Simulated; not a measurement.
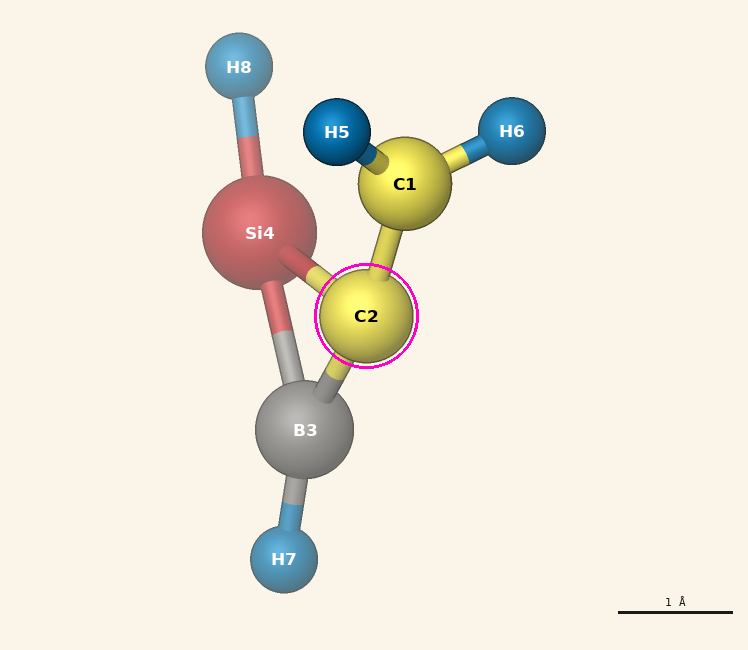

(Drawn from a calculation with the program.)

Orthographic view. Atoms fade into the background with distance from the viewer. Charge +1, singlet. Geometry: atoms displaced at random (about 0.02 Å) from a stationary point of PBE0-D4.

Question: Which atoms are bonded to the circled atom?

Answer: The circled atom is C2; it is bonded to C1, B3, Si4.

Question: Of C2 and Si4, which is nearer the viewer?

Answer: C2; the bond to Si4 points away from the viewer, so it looks shorter than its 1.89 Å.

Question: Which atom is nearest the viewer?

Answer: H5, 1.7 Å in front of the mean position.

The PBE-D4/def2-TZVPP run behind this (8 atoms in its input) took 1.1 s of wall time on 2 threads (processor not recorded). The program was a development build.
